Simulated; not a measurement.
C$_{2}$H$_{4}$NO (charge −1)

Input

```
crystal:
  periodic: [false, false, false]
  atoms:
    - {symbol: O, position_ang: [-0.151154, -0.048112, -1.532706]}
    - {symbol: H, position_ang: [0.355034, 0.517918, -2.128604]}
    - {symbol: C, position_ang: [-0.325645, -0.393878, 0.811148]}
    - {symbol: C, position_ang: [0.404844, 0.434121, -0.234095]}
    - {symbol: N, position_ang: [1.253189, 1.303417, -0.131965]}
    - {symbol: H, position_ang: [-0.150661, -1.466850, 0.662176]}
    - {symbol: H, position_ang: [0.024915, -0.105874, 1.802130]}
    - {symbol: H, position_ang: [-1.410623, -0.240842, 0.751816]}
basis:
  gaussian: {orbitals: "def2-TZVPPD.json"}
total_charge: -1
hamiltonian: {xc: pbe0, dispersion: d4}
output: {orbitals: {seedname: orbitals}}
```

Launched as:

```sh
dft run in.yaml --threads 4 --pin off --events-out ev --progress --plain --max-ram 9574MiB
```

Geometry: PBE0-D4/def2-TZVPD; the highest occupied orbital lies above zero, a sign that basis and functional describe the outermost electron poorly.

All numbers below come from an electronic-structure code, RKS PBE0-D4/def2-TZVPPD.

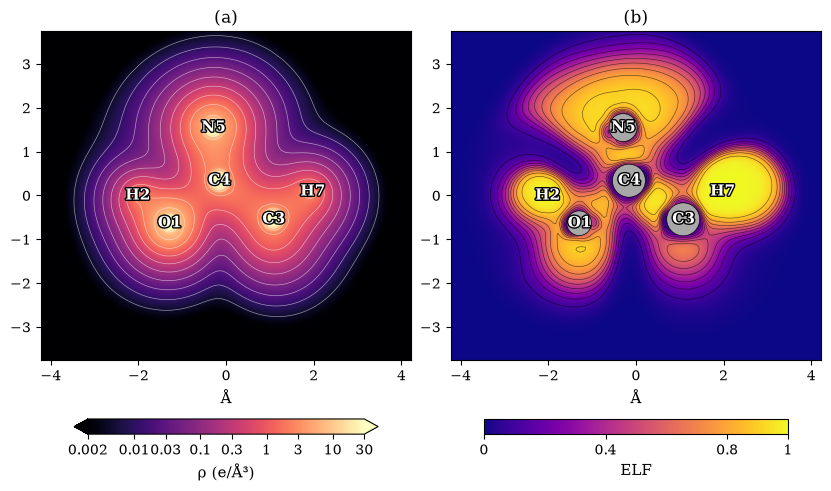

Figure 1. (a) electron density; (b) ELF on the plane of atoms O1, C4 and C3. Grey discs cover the atomic cores in the ELF map.

### Interpret the plot.

The plane passes through O, H, C and N nuclei.
C–N (1.22 Å): the density is about 3.2 e/Å³ at the midpoint; the ELF peaks at about 0.90 between the atoms: a multiple bond.
C–O (1.49 Å): ρ at the midpoint is about 1.7 e/Å³, with its minimum of 1.5 e/Å³ about 0.6 Å from C; the ELF peaks at about 0.85 between the atoms; a polar covalent bond.
C–C (1.52 Å): ρ at the midpoint is about 1.7 e/Å³; the ELF peaks at about 0.95 between the atoms, as expected for a shared electron pair.
O–H (0.97 Å): ρ is about 3.8 e/Å³ halfway; the ELF climbs to about 1 towards the hydrogen, as it does in any bond to H: a covalent bond by its length.
C–H (1.09 Å): ρ is about 2 e/Å³ halfway; the ELF climbs to about 1 towards the hydrogen; an ordinary covalent bond to hydrogen.
The ELF also peaks beside O1 and N5, away from the bonds: lone-pair regions.

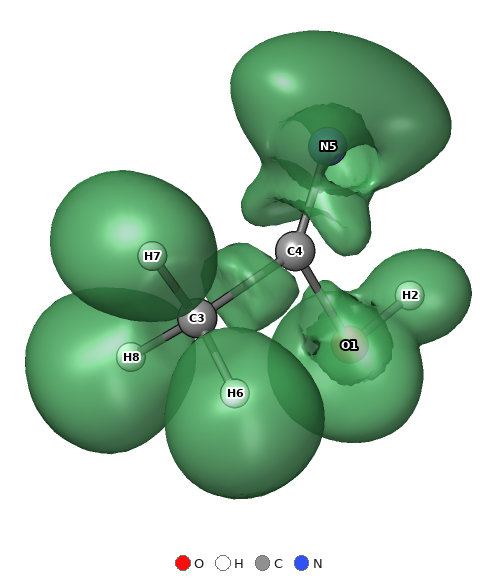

Figure 2. Isosurface of the electron localisation function at 0.75 (green), seen at an oblique angle. Only the valence region is drawn (cores and ρ < 0.01 e/Å³ removed).

### Describe the localisation domains.

The surface consists of one region between bonded C–C atoms (shared pairs), three regions around hydrogen nuclei, one region on N in which the atom's valence shell and bonds are merged and one joined region spread over several atoms (H, O), in which their bonds and any lone pairs are merged.

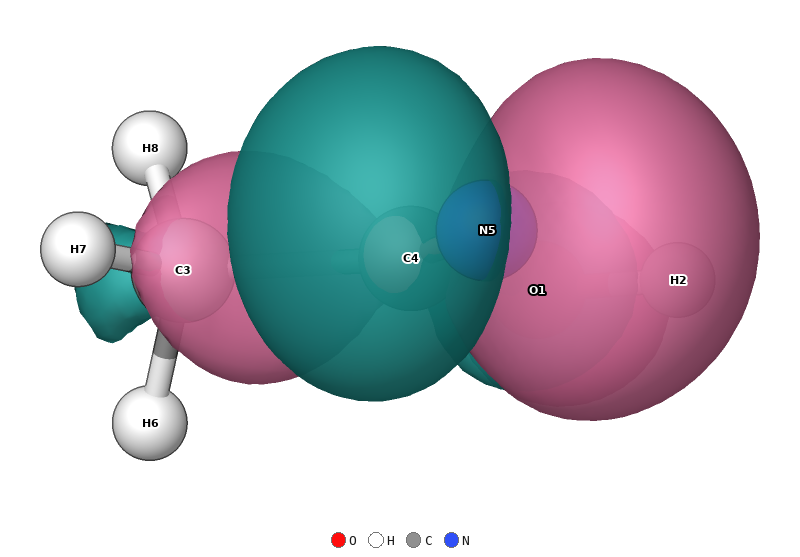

Figure 3. The HOMO at ±0.1 Å⁻³ᐟ² (teal and pink are the two phases), seen from one side.

### Describe this orbital and give its energy.

Its weight (Hirshfeld) is mainly on N5 (about 65 %), C4 (about 10 %) and O1 (about 10 %). Its energy is 0.53 eV.

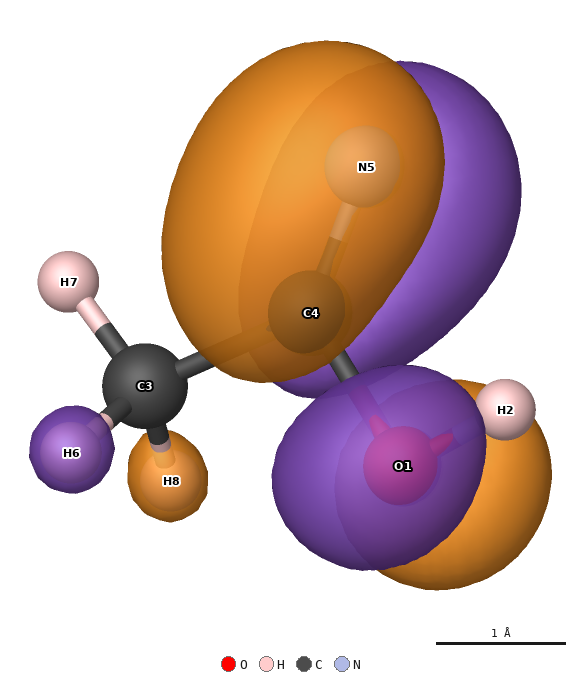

Figure 4. The HOMO−1 at ±0.1 Å⁻³ᐟ² (orange and purple are the two phases), seen at a tilt.

### What is the character of this orbital?

Its weight (Hirshfeld) is mainly on N5 (about 40 %), O1 (about 25 %) and C4 (about 25 %). Its energy is −1.44 eV.

Cost: the PBE0-D4/def2-TZVPPD run behind this (8 atoms in its input) took 1.6 s (wall time) on 4 threads of Arm Neoverse V1. The host was shared, and the program was a development build.
